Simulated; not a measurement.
## Run report: SiNH4, geometry relaxation

System: SiNH4, multiplicity 2.
Method: PBE0/def2-SVP, UKS.

Figures and captions count atoms from 1; the log counts them from 0 in places.

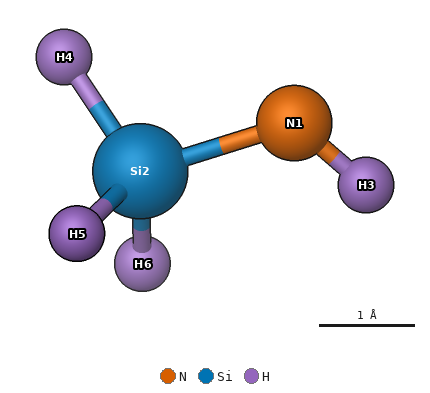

Figure 1. The structure as given in the input (ball-and-stick view, seen at a tilt; atoms are numbered from 1 in the order of the input).

### Summary

| quantity | value |
| --- | --- |
| outcome | converged |
| total energy | −346.252195 hartree |
| basis functions | 52 |
| largest force | 0.007 eV/Å |
| ⟨S²⟩ | 0.754 |
| SCF solution under orbital rotations | stable |
| dipole moment | 1.47 D |
| hardware | 1 thread of Arm Neoverse V1, 24 GiB of memory available, shared host |
| wall time | 26 s |
| peak memory | 0.12 GiB |

### Input file
```yaml
crystal:
  periodic: [false, false, false]
  atoms:
    - {symbol: "N", position_ang: [0.021500, -0.204300, -0.552200]}
    - {symbol: Si, position_ang: [0.472500, -1.425900, 0.571200]}
    - {symbol: H, position_ang: [0.033200, -0.410500, -1.539700]}
    - {symbol: H, position_ang: [-0.212700, -1.140500, 1.860100]}
    - {symbol: H, position_ang: [1.934400, -1.515500, 0.858100]}
    - {symbol: H, position_ang: [0.037100, -2.731600, 0.012700]}
basis:
  gaussian:
    orbitals: def2-SVP
magnetization:
  spin_polarized: true
  initial_magnetization: 1
hamiltonian:
  xc: {name: PBE0}
relax: {}
```

Command:
```bash
dft run run.yaml --threads 1 --pin off --max-ram 3480MiB --events-out events.jsonl --progress --plain --runs-dir runs
```

### What the program printed
```
The last accepted step is kept in runs//last_step.txt (removed where the run ends without a failure and the disk answers)
Functional definition: PBE0
  name "PBE0"
  parameter a = 0.25
  parameter kappa = 0.804
  parameter beta = 0.06672455060314922
  exchange = (1 - a)*pbe_x(kappa = kappa, mu = beta*pi^2/3) + a*exact_x
  correlation = pbe_c(beta = beta)
552 factors; integrals over basis functions are off by at most 3.0e-4 eV
mean field evaluation 1: about -9418.0251 eV, gradient 2.8e1 eV
mean field evaluation 2: about -9412.3358 eV, gradient 4.3e1 eV
mean field evaluation 4: about -9421.8924 eV, gradient 8.6e-1 eV
mean field evaluation 8: about -9421.9057 eV, gradient 2.1e-2 eV
mean field evaluation 16: about -9421.9057 eV, gradient 3.2e-4 eV
mean field -9421.90568570 eV, -346.2486475524 hartree, gradient 1.9e-5 eV, S^2 0.753801; 2 other end points of the search recorded, 0 dependent functions left out
the calculation of the forces begins
reference -9421.90570786 eV, -346.2486483669 hartree; 13, 12 occupied and 39, 40 virtual orbitals, 552 factors
relax step   1: F+E_penalty+E_count = -9421.90568570 eV  Δ(F+E_penalty+E_count) = +0.000e0 eV  max|allowed force component| = 1.194e0 eV/Å  Δτ_max = 0.0000 Å  (46 SCF iters, accepted)
these checks for a lower state are left out or cut short: starts, cluster_reference, orbital_swaps, neighbouring_geometries, increment
552 factors; integrals over basis functions are off by at most 3.1e-4 eV
mean field evaluation 32: about -9421.9784 eV, gradient 7.7e-6 eV
mean field -9421.97837500 eV, -346.2513188348 hartree, gradient 7.7e-6 eV, S^2 0.753875; 0 other end points of the search recorded, 0 dependent functions left out
[... from here on the field's lines of each further geometry are left out, up to the last ...]
relax step   2: F+E_penalty+E_count = -9421.97837500 eV  Δ(F+E_penalty+E_count) = -7.269e-2 eV  max|allowed force component| = 5.891e-1 eV/Å  Δτ_max = 0.1012 Å  (36 SCF iters, accepted)
relax step   3: F+E_penalty+E_count = -9421.99440800 eV  Δ(F+E_penalty+E_count) = -1.603e-2 eV  max|allowed force component| = 1.958e-1 eV/Å  Δτ_max = 0.0827 Å  (35 SCF iters, accepted)
relax step   4: F+E_penalty+E_count = -9421.99035516 eV  Δ(F+E_penalty+E_count) = +4.053e-3 eV  max|allowed force component| = 4.220e-1 eV/Å  Δτ_max = 0.0538 Å  (35 SCF iters, rejected (line search))
relax step   5: F+E_penalty+E_count = -9422.00016554 eV  Δ(F+E_penalty+E_count) = -5.758e-3 eV  max|allowed force component| = 4.163e-2 eV/Å  Δτ_max = 0.0264 Å  (34 SCF iters, accepted)
relax step   6: F+E_penalty+E_count = -9422.00099165 eV  Δ(F+E_penalty+E_count) = -8.261e-4 eV  max|allowed force component| = 3.360e-2 eV/Å  Δτ_max = 0.0154 Å  (29 SCF iters, accepted)
relax step   7: F+E_penalty+E_count = -9422.00081358 eV  Δ(F+E_penalty+E_count) = +1.781e-4 eV  max|allowed force component| = 1.168e-1 eV/Å  Δτ_max = 0.0141 Å  (35 SCF iters, rejected (line search))
relax step   8: F+E_penalty+E_count = -9422.00120027 eV  Δ(F+E_penalty+E_count) = -2.086e-4 eV  max|allowed force component| = 1.524e-2 eV/Å  Δτ_max = 0.0069 Å  (29 SCF iters, accepted)
relax step   9: F+E_penalty+E_count = -9422.00197273 eV  Δ(F+E_penalty+E_count) = -7.725e-4 eV  max|allowed force component| = 2.984e-2 eV/Å  Δτ_max = 0.0605 Å  (35 SCF iters, accepted)
relax step  10: F+E_penalty+E_count = -9422.00206791 eV  Δ(F+E_penalty+E_count) = -9.517e-5 eV  max|allowed force component| = 2.032e-2 eV/Å  Δτ_max = 0.0163 Å  (34 SCF iters, accepted)
relax step  11: F+E_penalty+E_count = -9422.00209989 eV  Δ(F+E_penalty+E_count) = -3.199e-5 eV  max|allowed force component| = 3.176e-2 eV/Å  Δτ_max = 0.0121 Å  (30 SCF iters, accepted)
relax step  12: F+E_penalty+E_count = -9422.00217193 eV  Δ(F+E_penalty+E_count) = -7.204e-5 eV  max|allowed force component| = 2.016e-2 eV/Å  Δτ_max = 0.0034 Å  (29 SCF iters, accepted)
relax step  13: F+E_penalty+E_count = -9422.00219110 eV  Δ(F+E_penalty+E_count) = -1.917e-5 eV  max|allowed force component| = 1.133e-2 eV/Å  Δτ_max = 0.0069 Å  (29 SCF iters, accepted)
the calculation of the forces begins
reference -9422.00222392 eV, -346.2521952665 hartree; 13, 12 occupied and 39, 40 virtual orbitals, 552 factors
relax step  14: F+E_penalty+E_count = -9422.00220194 eV  Δ(F+E_penalty+E_count) = -1.083e-5 eV  max|allowed force component| = 5.878e-3 eV/Å  Δτ_max = 0.0054 Å  (29 SCF iters, accepted)
552 factors; integrals over basis functions are off by at most 3.3e-4 eV
mean field evaluation 128: about -9422.0022 eV, gradient 3.0e-5 eV
```

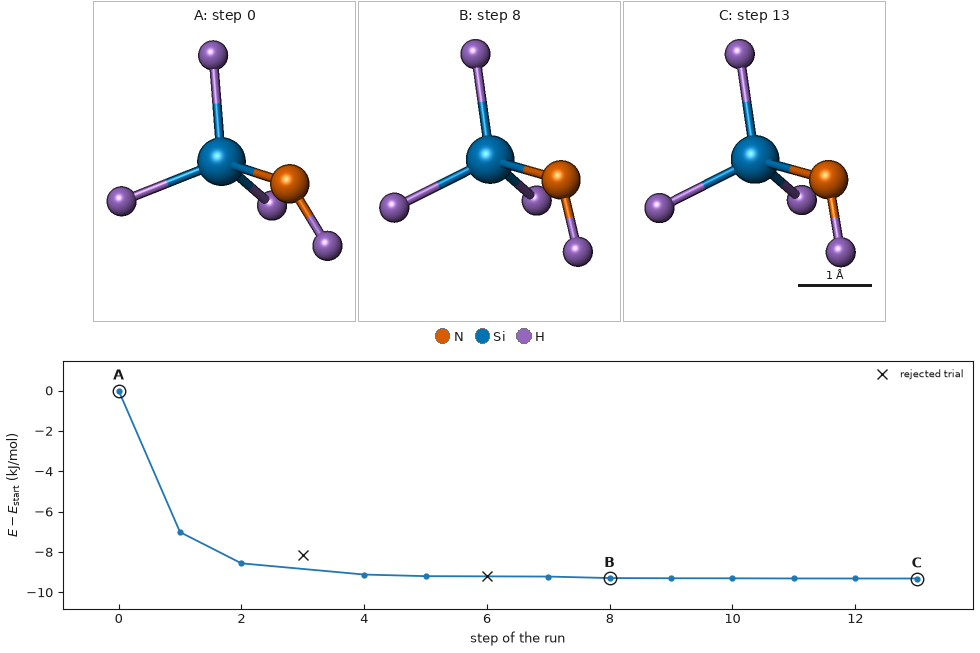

Figure 2. Frames of the relaxation (ball-and-stick view, seen at a tilt) above the curves, on which the letters mark them (the first geometry is step 0 here and step 1 in the log).

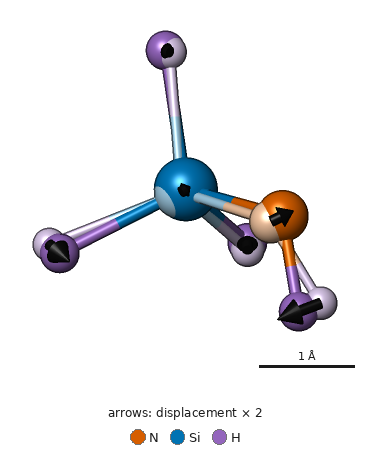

Figure 3. Start (faint) and end (solid) with the displacements as black arrows, magnified 2 times (ball-and-stick view, seen at a tilt). The two geometries are laid on each other by the best rigid fit. Over 13 geometry steps the energy falls by 9.31 kJ/mol. Largest force component: 1.2 eV/Å at the start, 0.0059 eV/Å at the end. The line search rejected the trial steps at points 3, 6 (counted from 0) and went back. The atom that moves furthest after the best rigid fit is H3 (0.26 Å). By element the largest moves are H 0.26 Å, N 0.14 Å, Si 0.06 Å. Distances before and after: N1–Si2 1.720 → 1.766 Å, N1–H3 1.009 → 1.030 Å, Si2–H5 1.492 → 1.500 Å. Among the angles that change: Si2–N1–H3 119.4° → 110.8°, N1–Si2–H5 115.2° → 110.0°, H4–Si2–H5 107.2° → 109.3°. (Atoms are counted from 1 in the order of the input.)

```
mean field -9422.00220194 eV, -346.2521944587 hartree, gradient 1.2e-5 eV, S^2 0.753757; 3 other end points of the search recorded, 0 dependent functions left out
the calculation of the forces begins
reference -9422.00222392 eV, -346.2521952665 hartree; 13, 12 occupied and 39, 40 virtual orbitals, 552 factors
Total energy: -9422.00222392 eV, -346.2521952665 hartree
Atom 0 at    -0.113088    -0.201246    -0.567125 Å, force     0.001874    -0.002646    -0.002500 eV/Å
Atom 1 at     0.411190    -1.442095     0.575048 Å, force    -0.001239     0.005107    -0.005014 eV/Å
Atom 2 at     0.282905    -0.372906    -1.501804 Å, force    -0.001394    -0.000073     0.005878 eV/Å
Atom 3 at    -0.187752    -1.179706     1.911788 Å, force     0.000077    -0.000456     0.000718 eV/Å
Atom 4 at     1.906408    -1.432607     0.692227 Å, force     0.000730    -0.000814     0.000639 eV/Å
Atom 5 at    -0.013664    -2.799740     0.100066 Å, force    -0.000048    -0.001118     0.000279 eV/Å
Dipole moment:     0.181736    -0.203649    -0.137954 e Å
```

### Trajectory as extended XYZ (Å, eV, eV/Å), 14 frames, from step=1 to step=14
```
6
Properties=species:S:1:pos:R:3:forces:R:3 step=1 energy=-9421.90569
N     0.0215   -0.2043   -0.5522   -0.1690   1.1938   0.1915
Si    0.4725   -1.4259    0.5712   -0.0839  -0.6287   0.4102
H     0.0332   -0.4105   -1.5397    0.1710  -0.2781  -0.6464
H    -0.2127   -1.1405    1.8601   -0.0172  -0.0471   0.0707
H     1.9344   -1.5155    0.8581    0.1518   0.1566  -0.1480
H     0.0371   -2.7316    0.0127   -0.0527  -0.3965   0.1221
6
Properties=species:S:1:pos:R:3:forces:R:3 step=2 energy=-9421.97838
N     0.0068   -0.1822   -0.5482   -0.1134   0.5891  -0.2655
Si    0.4382   -1.4436    0.5646    0.0087  -0.4825   0.3032
H     0.1150   -0.3699   -1.5504    0.0795  -0.1370   0.0289
H    -0.2129   -1.1650    1.8759   -0.0002  -0.0117  -0.0053
H     1.9225   -1.4664    0.7850   -0.0014   0.0661  -0.0995
H     0.0164   -2.8011    0.0833    0.0267  -0.0239   0.0383
6
Properties=species:S:1:pos:R:3:forces:R:3 step=3 energy=-9421.99441
N    -0.0017   -0.1667   -0.5446   -0.0776   0.1739  -0.1806
Si    0.4072   -1.4546    0.5761    0.1528  -0.1305  -0.0643
H     0.1805   -0.3694   -1.5389    0.0022  -0.0831   0.1958
H    -0.2213   -1.1747    1.8980    0.0188  -0.0187  -0.0303
H     1.9059   -1.4346    0.7105   -0.0724   0.0013   0.0482
H     0.0153   -2.8282    0.1091   -0.0238   0.0571   0.0312
6
Properties=species:S:1:pos:R:3:forces:R:3 step=4 energy=-9421.99035 accepted=F
N    -0.0182   -0.1424   -0.5309   -0.0229   0.0614  -0.0570
Si    0.4155   -1.4534    0.5527    0.0009  -0.0823   0.4220
H     0.1884   -0.4040   -1.4985    0.0098   0.0344  -0.3143
H    -0.2190   -1.1666    1.8684    0.0316  -0.0821   0.0616
H     1.9087   -1.4335    0.7121   -0.0212  -0.0019  -0.0318
H     0.0105   -2.8284    0.1063    0.0019   0.0705  -0.0805
6
Properties=species:S:1:pos:R:3:forces:R:3 step=5 energy=-9422.00017
N    -0.0108   -0.1533   -0.5460   -0.0357   0.0416  -0.0149
Si    0.4125   -1.4502    0.5689    0.0404  -0.0357   0.0408
H     0.1848   -0.3924   -1.5267    0.0115  -0.0313  -0.0040
H    -0.2144   -1.1830    1.8929    0.0069  -0.0002  -0.0040
H     1.9064   -1.4315    0.7176   -0.0190  -0.0033   0.0036
H     0.0075   -2.8179    0.1035   -0.0041   0.0289  -0.0216
6
Properties=species:S:1:pos:R:3:forces:R:3 step=6 energy=-9422.00099
N    -0.0182   -0.1518   -0.5465   -0.0167   0.0026   0.0153
Si    0.4146   -1.4474    0.5704    0.0021   0.0064   0.0244
H     0.1888   -0.4061   -1.5210    0.0123  -0.0051  -0.0336
H    -0.2111   -1.1834    1.8952    0.0033  -0.0066   0.0032
H     1.9071   -1.4312    0.7201    0.0013  -0.0042  -0.0022
H     0.0048   -2.8083    0.0921   -0.0022   0.0069  -0.0070
6
Properties=species:S:1:pos:R:3:forces:R:3 step=7 energy=-9422.00081 accepted=F
N    -0.0286   -0.1559   -0.5518   -0.0563   0.0578   0.0971
Si    0.4108   -1.4413    0.5709    0.0393  -0.0786   0.0573
H     0.2026   -0.4086   -1.5191    0.0328  -0.0222  -0.1168
H    -0.2055   -1.1897    1.9034   -0.0046   0.0213  -0.0270
H     1.9044   -1.4301    0.7159   -0.0031   0.0074  -0.0056
H     0.0024   -2.8027    0.0909   -0.0081   0.0144  -0.0049
6
Properties=species:S:1:pos:R:3:forces:R:3 step=8 energy=-9422.00120
N    -0.0245   -0.1541   -0.5481   -0.0127  -0.0015   0.0106
Si    0.4145   -1.4458    0.5717    0.0009   0.0018   0.0073
H     0.1948   -0.4070   -1.5207    0.0107  -0.0013  -0.0152
H    -0.2093   -1.1850    1.8978    0.0029  -0.0003   0.0018
H     1.9074   -1.4312    0.7188   -0.0005  -0.0018  -0.0017
H     0.0031   -2.8052    0.0907   -0.0013   0.0031  -0.0028
6
Properties=species:S:1:pos:R:3:forces:R:3 step=9 energy=-9422.00197
N    -0.0788   -0.1793   -0.5564   -0.0040   0.0037  -0.0189
Si    0.4111   -1.4431    0.5740   -0.0096   0.0012   0.0298
H     0.2518   -0.3925   -1.5076   -0.0005   0.0086  -0.0091
H    -0.1973   -1.1819    1.9076    0.0120  -0.0109  -0.0080
H     1.9055   -1.4304    0.6982    0.0073   0.0001   0.0063
H    -0.0063   -2.8011    0.0945   -0.0053  -0.0028  -0.0001
6
Properties=species:S:1:pos:R:3:forces:R:3 step=10 energy=-9422.00207
N    -0.0913   -0.1879   -0.5626   -0.0113   0.0063   0.0125
Si    0.4100   -1.4412    0.5758    0.0137  -0.0112  -0.0203
H     0.2644   -0.3865   -1.5079    0.0033  -0.0025   0.0044
H    -0.1917   -1.1849    1.9126   -0.0042   0.0098  -0.0061
H     1.9052   -1.4295    0.6967   -0.0010  -0.0018   0.0041
H    -0.0106   -2.7984    0.0956   -0.0005  -0.0007   0.0055
6
Properties=species:S:1:pos:R:3:forces:R:3 step=11 energy=-9422.00210
N    -0.1028   -0.1912   -0.5646    0.0178  -0.0318   0.0045
Si    0.4111   -1.4416    0.5737   -0.0056   0.0053   0.0060
H     0.2717   -0.3790   -1.5053   -0.0047   0.0057   0.0090
H    -0.1903   -1.1814    1.9102    0.0009   0.0022  -0.0053
H     1.9063   -1.4339    0.6963   -0.0049   0.0082  -0.0072
H    -0.0101   -2.8012    0.0999   -0.0035   0.0104  -0.0070
6
Properties=species:S:1:pos:R:3:forces:R:3 step=12 energy=-9422.00217
N    -0.1037   -0.1939   -0.5643    0.0097  -0.0111  -0.0179
Si    0.4107   -1.4419    0.5747    0.0019   0.0015   0.0003
H     0.2748   -0.3796   -1.5041   -0.0090   0.0065   0.0202
H    -0.1897   -1.1817    1.9114   -0.0001   0.0010  -0.0018
H     1.9060   -1.4313    0.6941   -0.0026  -0.0005  -0.0003
H    -0.0121   -2.7999    0.0985    0.0000   0.0025  -0.0004
6
Properties=species:S:1:pos:R:3:forces:R:3 step=13 energy=-9422.00219
N    -0.1087   -0.1985   -0.5659   -0.0024  -0.0028   0.0113
Si    0.4114   -1.4425    0.5751   -0.0052   0.0109  -0.0077
H     0.2786   -0.3751   -1.5029    0.0043  -0.0029  -0.0055
H    -0.1890   -1.1799    1.9112    0.0019  -0.0022  -0.0002
H     1.9065   -1.4323    0.6933    0.0009  -0.0015   0.0011
H    -0.0129   -2.8000    0.0993    0.0004  -0.0015   0.0009
6
Properties=species:S:1:pos:R:3:forces:R:3 step=14 energy=-9422.00220
N    -0.1131   -0.2012   -0.5671    0.0019  -0.0026  -0.0025
Si    0.4112   -1.4421    0.5750   -0.0012   0.0051  -0.0050
H     0.2829   -0.3729   -1.5018   -0.0014  -0.0001   0.0059
H    -0.1878   -1.1797    1.9118    0.0001  -0.0005   0.0007
H     1.9064   -1.4326    0.6922    0.0007  -0.0008   0.0006
H    -0.0137   -2.7997    0.1001    0.0000  -0.0011   0.0003
```

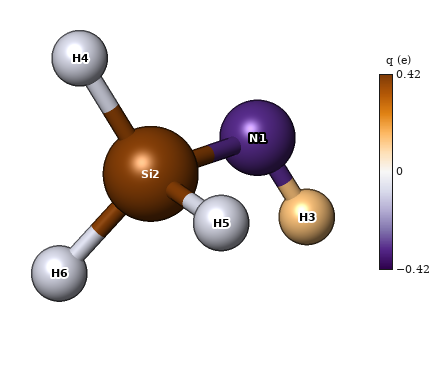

Figure 4. Mulliken charges, as the colour of each atom (ball-and-stick view, seen at a tilt; atoms are numbered from 1 in the order of the input). By element: N −0.33, Si +0.40 and H −0.07 to +0.14 e.
